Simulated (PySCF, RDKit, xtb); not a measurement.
# Which structure has the formula BSi2F?

Task: start from the formula BSi2F, draw up candidate structures, narrow them down in stages, and characterise the one that lies lowest at 298.15 K.

The funnel: GFN2-xTB relaxations, single points with a density functional, relaxations at B3LYP-D3(BJ)/def2-SVP, harmonic vibrations (at GFN2-xTB), and a last energy at a higher level. All values are calculated.

2 further runs of the same task are left out: 1 for a known fault of the program, 1 that didn't finish.

### Step 1. Drawing up candidates

A program enumerates the bonding patterns with one Lewis structure each (two rings at most, one unusual centre or charged pair), with their diastereomers. O–O, O–halogen and N–halogen bonds and N–N–N chains are not drawn. That gives 5 candidates.

| label | SMILES | spin |
| --- | --- | --- |
| c098 | B#[Si][Si]F | triplet |
| c199 | FB=[Si]=[Si] | singlet |
| c501 | B#[Si][Si]F | singlet |
| c662 | FB=[Si]=[Si] | triplet |
| c875 | F[Si]1=[Si]=B1 | singlet |

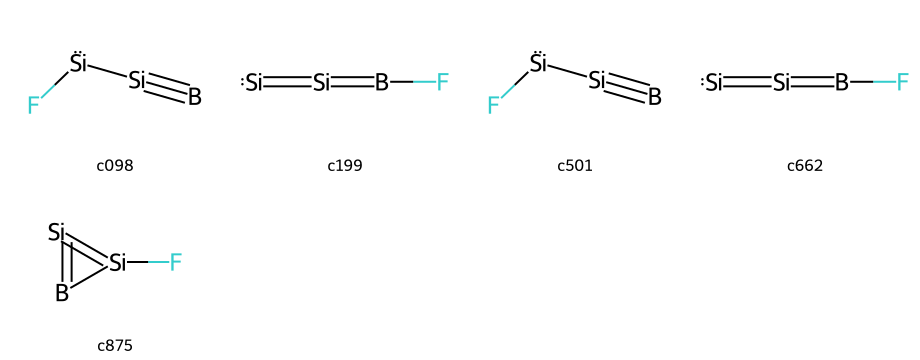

Structural formulas of the candidates.

Candidates are built by distance geometry, with a force field where one applies, in up to four conformers (letters a to d). 6 starts with atoms placed at random are added, to find patterns that the rules miss.

### Step 2. Search with GFN2-xTB

All 14 starts are relaxed the same way. One of them, c199b (enumerated, embedded by distance geometry), in full:

The input, start.xyz:

```xyz
4
c199b
B     -1.721216     2.152282    -1.178997
F     -0.658102     3.172596    -1.762047
Si    -1.416813     0.490205    -0.372482
Si    -1.126212    -1.345416     0.529080
```

On the command line:

```bash
xtb start.xyz --gfn 2 --opt
```

Standard output, shortened:

```text
* xtb version 6.7.1
[...]
          :  # basis functions                  28          :
[...]
          :  # electrons                        18          :
[...]
          :  Hamiltonian                  GFN2-xTB          :
[...]
          :  net charge                          0          :
          :  unpaired electrons                  0          :
[...]
   *** convergence criteria satisfied after 26 iterations ***
[...]
   *** GEOMETRY OPTIMIZATION CONVERGED AFTER 15 ITERATIONS ***
[...]
   *** convergence criteria satisfied after 3 iterations ***
[...]
         ::                     SUMMARY                     ::
         :::::::::::::::::::::::::::::::::::::::::::::::::::::
         :: total energy              -9.294664986293 Eh    ::
         :: gradient norm              0.000543346832 Eh/a0 ::
         :: HOMO-LUMO gap              0.995013865555 eV    ::
         ::.................................................::
         :: SCC energy                -9.362878648692 Eh    ::
         :: -> isotropic ES            0.028701433468 Eh    ::
         :: -> anisotropic ES          0.001432598722 Eh    ::
         :: -> anisotropic XC         -0.024474450684 Eh    ::
         :: -> dispersion             -0.002644033761 Eh    ::
         :: repulsion energy           0.068213662398 Eh    ::
         :: add. restraining           0.000000000000 Eh    ::
         :: total charge               0.000000000000 e     ::
         :::::::::::::::::::::::::::::::::::::::::::::::::::::
[...]
         9        2.0000           -0.2690324              -7.3207 (HOMO)
        10                         -0.2324663              -6.3257 (LUMO)
[...]
          | TOTAL ENERGY               -9.294664986293 Eh   |
          | GRADIENT NORM               0.000543346832 Eh/α |
          | HOMO-LUMO GAP               0.995013865555 eV   |
           -------------------------------------------------
[...]
```

### Step 3. The minima found

14 of the 14 relaxations converged; the search merged 7 into others by its test of bonds and energy. 7 distinct structures remain:

| label | start | SMILES after | spin | energy (kcal/mol) |
| --- | --- | --- | --- | --- |
| c266 | random and drawn | [F][Si][B][Si] ‡ | singlet | 0.0 |
| c756 | random and drawn | FB=[Si]=[Si] | singlet | 3.5 |
| c039 | random | [F][B]([Si])[Si] ‡ | singlet | 15.0 |
| c662c | drawn | FB=[Si]=[Si] | triplet | 19.8 |
| c662a | drawn | FB=[Si]=[Si] | triplet | 22.0 |
| c501a | drawn | B#[Si][Si]F | singlet | 29.8 |
| c098a | drawn | B#[Si][Si]F | triplet | 36.2 |

‡ marks the bonded skeleton alone, with all bonds drawn single: no Lewis structure was assigned that passes a check against the bond lengths.

GFN2-xTB has no spin polarisation, so it can't rank spin states and is rough for open shells.

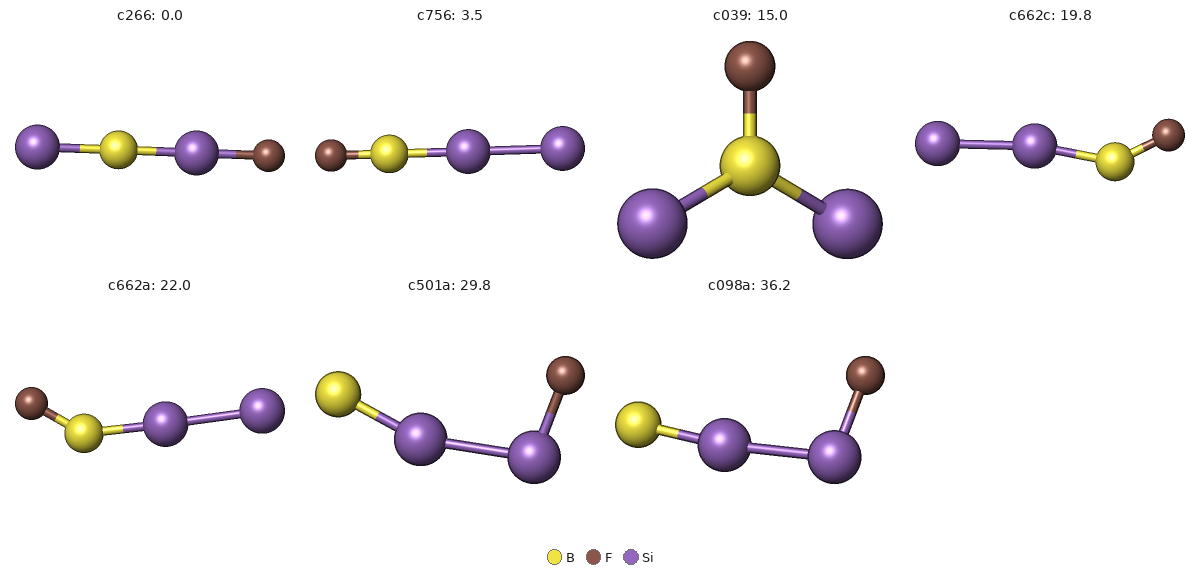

The 7 lowest minima that did not fall apart, with their GFN2-xTB energies in kcal/mol.

### Step 4. Second filter: single points

A choice of the minima (the low ones first, few conformers of a pattern, up to a cap) and the lowest that fell apart get a single point at r2SCAN-D4/def2-SVP on the tight-binding geometry, and one at HF/STO-3G for comparison. Some singlets are also tried as triplets at the same geometry (label ending in t). Labels ending in rt stand at geometries of the second relaxation in the next step. The first, c266:

The input, calc.py:

```python
from pyscf import gto, dft

mol = gto.M(
    atom=[
    ('B', (0.299020, 0.096969, -0.494567)),
    ('F', (-1.062675, -0.159334, 2.613481)),
    ('Si', (1.036843, 0.227230, -2.174044)),
    ('Si', (-0.408239, -0.038295, 1.118440)),
],
    basis='def2-svp',
    verbose=3,
    spin=0,
    max_memory=3720,
)

mf = dft.RKS(mol, xc='r2scan')
mf = mf.density_fit(auxbasis='def2-universal-jkfit')
mf.disp = 'd4'
mf.max_cycle = 100
mf.conv_tol = 1e-09
mf.grids.level = 3
mf.kernel()
if not mf.converged:
    mf = mf.newton().run(mf.mo_coeff, mf.mo_occ)

e_final = mf.e_tot
print('E = %.10f Eh' % e_final)
```

On the command line:

```bash
OMP_NUM_THREADS=2 python calc.py
```

Standard output:

```text
converged SCF energy = -703.150267111714
E = -703.1502671117 Eh
```

Wall time 4.8 s (2 threads of Arm Neoverse V1, shared host); peak memory 0.31 GiB.

Relative energies in kcal/mol, each column from its lowest structure that stays in one piece:

| label | SMILES | spin | GFN2-xTB | HF/STO-3G | r2SCAN-D4/def2-SVP |
| --- | --- | --- | --- | --- | --- |
| c756 | FB=[Si]=[Si] | singlet | 3.5 | 19.1 | 0.0 |
| c662c | FB=[Si]=[Si] | triplet | 19.8 | 0.0 | 21.7 |
| c662a | FB=[Si]=[Si] | triplet | 22.0 | 2.8 | 23.5 |
| c266 | [F][Si][B][Si] ‡ | singlet | 0.0 | 64.1 | 28.9 |
| c039 | [F][B]([Si])[Si] ‡ | singlet | 15.0 | 9.0 | 33.2 |
| c875art | [F][Si]1[B][Si]1 ‡ | triplet | – | – | 35.3 |
| c098a | B#[Si][Si]F | triplet | 36.2 | 45.1 | 57.0 |
| c501a | B#[Si][Si]F | singlet | 29.8 | 90.7 | 78.0 |

‡ marks the bonded skeleton alone, with all bonds drawn single: no Lewis structure was assigned that passes a check against the bond lengths.

### Step 5. A second relaxation of flagged starts

The search flagged some starts as rearranged, broken or without a Lewis structure after GFN2-xTB; these are relaxed at r2SCAN-D4/def2-SVP instead (label ending in r). The first, c875ar:

The input, start.xyz:

```xyz
4
BFSi2
B     -1.129532     1.326698     0.365101
F     -0.627567     4.065105    -1.887958
Si    -0.781563     2.540459    -1.201392
Si    -1.502089     0.645343    -1.276489
```

The input, job.py:

```python
# F[Si]1=[Si]=B1
from pyscf import gto, dft
from pyscf.geomopt.geometric_solver import kernel as optimise

system = gto.M(
    atom='start.xyz',
    verbose=3,
    charge=0,
    max_memory=3720,
    basis='def2-svp',
)

mf = dft.RKS(system)
mf.xc = 'r2scan'
mf = mf.density_fit(auxbasis='def2-universal-jkfit')
mf.max_cycle = 100
mf.grids.level = 3
mf.conv_tol = 1e-09
mf.disp = 'd4'
converged, mol_eq = optimise(mf, maxsteps=120, convergence_set='GAU')
print('converged:', converged)
print(mol_eq.tostring())

mf.reset(mol_eq)
system = mol_eq
mf.kernel()
if not mf.converged:
    mf = mf.newton().run(mf.mo_coeff, mf.mo_occ)
etot = mf.e_tot
print('E = %.10f Eh' % etot)
```

On the command line:

```bash
OMP_NUM_THREADS=2 python job.py
```

Standard output:

```text
#|     Arguments passed to driver run_optimizer():      |#
convergence_set           GAU
maxiter                   120
----------------------------------------------------------
Custom engine selected.
Bonds will be generated from interatomic distances less than 1.20 times sum of covalent radii
12 internal coordinates being used (instead of 12 Cartesians)
Internal coordinate system (atoms numbered from 1):
Distance 1-3
Distance 1-4
Distance 2-3
Distance 3-4
Angle 3-1-4
Angle 1-3-2
Angle 2-3-4
Angle 1-4-3
Out-of-Plane 3-1-4-2
Dihedral 4-1-3-2
Dihedral 2-3-4-1
Translation-X 1-4
Translation-Y 1-4
Translation-Z 1-4
Rotation-A 1-4
Rotation-B 1-4
Rotation-C 1-4
> ===== Optimization Info: ====
> Job type: Energy minimization
> Maximum number of optimization cycles: 120
> Initial / maximum trust radius (Angstrom): 0.100 / 0.300
> Convergence Criteria:
> Will converge when all 5 criteria are reached:
>  |Delta-E| < 1.00e-06
>  RMS-Grad  < 3.00e-04
>  Max-Grad  < 4.50e-04
>  RMS-Disp  < 1.20e-03
>  Max-Disp  < 1.80e-03
> === End Optimization Info ===

Geometry optimization cycle 1
Cartesian coordinates (Angstrom)
 Atom        New coordinates             dX        dY        dZ
   B  -1.129532   1.326698   0.365101    0.000000  0.000000  0.000000
   F  -0.627567   4.065105  -1.887958    0.000000  0.000000  0.000000
  Si  -0.781563   2.540459  -1.201392    0.000000  0.000000  0.000000
  Si  -1.502089   0.645343  -1.276489    0.000000  0.000000  0.000000

WARN: Mole.unit (angstrom) is changed to Bohr

converged SCF energy = -703.147061655071
--------------- DFRKS_Scanner gradients ---------------
         x                y                z
0 B    -0.0205433639    -0.0510301209     0.0106624662
1 F     0.0022044068     0.0350469428    -0.0105439056
2 Si    -0.0174791095    -0.0708619919    -0.0436312178
3 Si     0.0358968602     0.0871293645     0.0430728316
----------------------------------------------
cycle 1: E = -703.147061655  dE = -703.147  norm(grad) = 0.149834
Step    0 : Gradient = 7.492e-02/1.036e-01 (rms/max) Energy = -703.1470616551
Hessian Eigenvalues: 3.16301e-02 5.00000e-02 5.00000e-02 ... 2.48853e-01 3.06368e-01 3.85090e-01

Geometry optimization cycle 2
Cartesian coordinates (Angstrom)
 Atom        New coordinates             dX        dY        dZ
   B  -1.092313   1.438159   0.310196    0.037219  0.111461 -0.054905
   F  -0.619743   4.015862  -1.836723    0.007824 -0.049243  0.051235
  Si  -0.801739   2.554208  -1.139932   -0.020176  0.013749  0.061460
  Si  -1.530292   0.557345  -1.315660   -0.028203 -0.087998 -0.039171
converged SCF energy = -703.179843101783
--------------- DFRKS_Scanner gradients ---------------
         x                y                z
0 B    -0.0060611604    -0.0146267660     0.0215645811
1 F    -0.0004557260     0.0119159567     0.0005631152
2 Si    -0.0093273587    -0.0405536732    -0.0296202862
3 Si     0.0157411639     0.0434138175     0.0069252806
----------------------------------------------
cycle 2: E = -703.179843102  dE = -0.0327814  norm(grad) = 0.0751511
Step    1 : Displace = 9.519e-02/1.354e-01 (rms/max) Trust = 1.000e-01 (=) Grad = 3.758e-02/5.108e-02 (rms/max) E (change) = -703.1798431018 (-3.278e-02) Quality = 1.491
Hessian Eigenvalues: 3.05300e-02 4.99680e-02 5.00000e-02 ... 2.39264e-01 2.78076e-01 3.88834e-01

Geometry optimization cycle 3
Cartesian coordinates (Angstrom)
 Atom        New coordinates             dX        dY        dZ
   B  -1.061618   1.500983   0.237414    0.030695  0.062824 -0.072782
   F  -0.597024   3.978454  -1.813401    0.022719 -0.037408  0.023321
  Si  -0.826063   2.597870  -1.043205   -0.024324  0.043662  0.096727
  Si  -1.551964   0.475286  -1.317202   -0.021672 -0.082059 -0.001542
converged SCF energy = -703.186345669371
--------------- DFRKS_Scanner gradients ---------------
         x                y                z
0 B     0.0099705336     0.0431680057    -0.0283122940
1 F    -0.0028175952    -0.0075783440     0.0077255299
2 Si    -0.0088207338    -0.0430960907     0.0285693909
3 Si     0.0014389501     0.0077135502    -0.0080977077
----------------------------------------------
cycle 3: E = -703.186345669  dE = -0.00650257  norm(grad) = 0.0759471
Step    2 : Displace = 8.818e-02/1.113e-01 (rms/max) Trust = 1.414e-01 (+) Grad = 3.797e-02/5.258e-02 (rms/max) E (change) = -703.1863456694 (-6.503e-03) Quality = 0.605
Hessian Eigenvalues: 2.94678e-02 4.99282e-02 5.00000e-02 ... 2.47847e-01 3.03666e-01 4.07988e-01

[... 7 lines left out ...]
converged SCF energy = -703.191991339013
[... 18 lines left out ...]
converged SCF energy = -703.193023967687
[... 18 lines left out ...]
converged SCF energy = -703.193206657719
[... 18 lines left out ...]
converged SCF energy = -703.193215873153
[... 18 lines left out ...]
converged SCF energy = -703.193215959527
[... 18 lines left out ...]
converged SCF energy = -703.193211258685
[... 19 lines left out ...]
converged SCF energy = -703.193217623793
[... 18 lines left out ...]
converged SCF energy = -703.193222657469
[... 11 lines left out ...]
Geometry optimization cycle 12
Cartesian coordinates (Angstrom)
 Atom        New coordinates             dX        dY        dZ
   B  -1.094857   1.321226   0.326885    0.000155 -0.000154  0.000868
   F  -0.737609   3.940010  -1.795315   -0.000121 -0.000322 -0.000561
  Si  -0.934932   2.613956  -0.900319    0.000064  0.000237  0.000494
  Si  -1.570088   0.368188  -1.236667   -0.000097  0.000241 -0.000801
converged SCF energy = -703.193228865035
--------------- DFRKS_Scanner gradients ---------------
         x                y                z
0 B    -0.0004462417    -0.0000540179    -0.0019309833
1 F    -0.0000105559     0.0002207993     0.0002600439
2 Si     0.0002374190    -0.0006222419    -0.0000244518
3 Si     0.0004576961     0.0010963844     0.0013856812
----------------------------------------------
cycle 12: E = -703.193228865  dE = -6.20757e-06  norm(grad) = 0.00279697
Step   11 : Displace = 7.488e-04/8.881e-04 (rms/max) Trust = 7.475e-04 (+) Grad = 1.389e-03/1.926e-03 (rms/max) E (change) = -703.1932288650 (-6.208e-06) Quality = 0.984
Hessian Eigenvalues: 5.82450e-03 2.79527e-02 4.97578e-02 ... 2.05676e-01 3.07044e-01 3.71552e-01

Geometry optimization cycle 13
Cartesian coordinates (Angstrom)
 Atom        New coordinates             dX        dY        dZ
   B  -1.094654   1.321011   0.327948    0.000203 -0.000215  0.001063
   F  -0.737781   3.939528  -1.796096   -0.000173 -0.000481 -0.000782
  Si  -0.934847   2.614297  -0.899620    0.000086  0.000340  0.000699
  Si  -1.570203   0.368546  -1.237647   -0.000115  0.000357 -0.000980
converged SCF energy = -703.19323468142
--------------- DFRKS_Scanner gradients ---------------
         x                y                z
0 B    -0.0003419320     0.0000265734    -0.0013759470
1 F    -0.0000070696     0.0002572040     0.0001866064
2 Si     0.0002636921    -0.0004677785    -0.0000802965
3 Si     0.0003249025     0.0008276752     0.0009539362
----------------------------------------------
cycle 13: E = -703.193234681  dE = -5.81638e-06  norm(grad) = 0.00202664
Step   12 : Displace = 9.733e-04/1.096e-03 (rms/max) Trust = 1.057e-03 (+) Grad = 9.980e-04/1.356e-03 (rms/max) E (change) = -703.1932346814 (-5.816e-06) Quality = 0.967
Hessian Eigenvalues: 5.82452e-03 2.79938e-02 4.97412e-02 ... 2.09261e-01 3.07130e-01 3.72730e-01

Geometry optimization cycle 14
Cartesian coordinates (Angstrom)
 Atom        New coordinates             dX        dY        dZ
   B  -1.094328   1.320667   0.329384    0.000327 -0.000344  0.001436
   F  -0.738091   3.938585  -1.797462   -0.000309 -0.000943 -0.001366
  Si  -0.934716   2.614935  -0.898390    0.000130  0.000639  0.001230
  Si  -1.570346   0.369199  -1.238938   -0.000143  0.000654 -0.001291
converged SCF energy = -703.193239559839
--------------- DFRKS_Scanner gradients ---------------
         x                y                z
0 B    -0.0002083503     0.0001275355    -0.0006755273
1 F    -0.0000121645     0.0002408450     0.0001106168
2 Si     0.0003097920    -0.0001967162    -0.0001592223
3 Si     0.0001526951     0.0004766430     0.0003967699
----------------------------------------------
cycle 14: E = -703.19323956  dE = -4.87842e-06  norm(grad) = 0.00107441
Step   13 : Displace = 1.505e-03/1.628e-03 (rms/max) Trust = 1.495e-03 (+) Grad = 5.029e-04/6.428e-04 (rms/max) E (change) = -703.1932395598 (-4.878e-06) Quality = 0.911
Hessian Eigenvalues: 5.82466e-03 2.81168e-02 4.95918e-02 ... 2.17777e-01 3.07134e-01 3.72488e-01

Geometry optimization cycle 15
Cartesian coordinates (Angstrom)
 Atom        New coordinates             dX        dY        dZ
   B  -1.093750   1.320095   0.331000    0.000578 -0.000573  0.001616
   F  -0.738759   3.936695  -1.800149   -0.000669 -0.001890 -0.002686
  Si  -0.934759   2.616207  -0.896043   -0.000042  0.001271  0.002347
  Si  -1.570459   0.370200  -1.239822   -0.000113  0.001001 -0.000884
converged SCF energy = -703.193241486629
--------------- DFRKS_Scanner gradients ---------------
         x                y                z
0 B    -0.0000975718     0.0001873114    -0.0001214268
1 F    -0.0000096631     0.0002359749    -0.0000398236
2 Si     0.0003559761     0.0000836111    -0.0001024132
3 Si    -0.0000010286     0.0001488608    -0.0000862772
----------------------------------------------
cycle 15: E = -703.193241487  dE = -1.92679e-06  norm(grad) = 0.000538996
Step   14 : Displace = 2.310e-03/2.830e-03 (rms/max) Trust = 2.114e-03 (+) Grad = 1.806e-04/2.903e-04 (rms/max) E (change) = -703.1932414866 (-1.927e-06) Quality = 0.701
Hessian Eigenvalues: 5.82104e-03 2.67512e-02 4.71550e-02 ... 2.26229e-01 3.07141e-01 3.73577e-01

Geometry optimization cycle 16
Cartesian coordinates (Angstrom)
 Atom        New coordinates             dX        dY        dZ
   B  -1.093389   1.319848   0.332154    0.000361 -0.000246  0.001154
   F  -0.740358   3.935080  -1.801641   -0.001598 -0.001615 -0.001492
  Si  -0.935682   2.616426  -0.894757   -0.000923  0.000219  0.001286
  Si  -1.570470   0.370081  -1.238769   -0.000011 -0.000119  0.001053
converged SCF energy = -703.193241485998
--------------- DFRKS_Scanner gradients ---------------
         x                y                z
0 B    -0.0000805750     0.0001832638    -0.0000680204
1 F    -0.0000105569     0.0001918879    -0.0000807346
2 Si     0.0003596218     0.0001738861    -0.0000583947
3 Si    -0.0000190586     0.0001120254    -0.0001560684
----------------------------------------------
cycle 16: E = -703.193241486  dE = 6.31303e-10  norm(grad) = 0.000537029
Step   15 : Displace = 1.018e-03/1.319e-03 (rms/max) Trust = 2.114e-03 (=) Grad = 1.759e-04/2.850e-04 (rms/max) E (change) = -703.1932414860 (+6.313e-10) Quality = -0.002
Hessian Eigenvalues: 5.82104e-03 2.67512e-02 4.71550e-02 ... 2.26229e-01 3.07141e-01 3.73577e-01
Converged! =D

converged: True
B          -1.09338857        1.31984810        0.33215426
F          -0.74035757        3.93508018       -1.80164101
Si         -0.93568180        2.61642597       -0.89475659
Si         -1.57047000        0.37008060       -1.23876869
converged SCF energy = -703.193241485968
E = -703.1932414860 Eh
```

Wall time 61 s (2 threads of Arm Neoverse V1, shared host); peak memory 0.66 GiB.

Energies at r2SCAN-D4/def2-SVP after that relaxation, from the lowest structure of the screen (which was not relaxed at this level):

| label | SMILES | spin | energy (kcal/mol) |
| --- | --- | --- | --- |
| c875ar | [F][Si]1[B][Si]1 ‡ | singlet | 1.9 |

‡ marks the bonded skeleton alone, with all bonds drawn single: no Lewis structure was assigned that passes a check against the bond lengths.

(Part 1 of 3 ends here.)
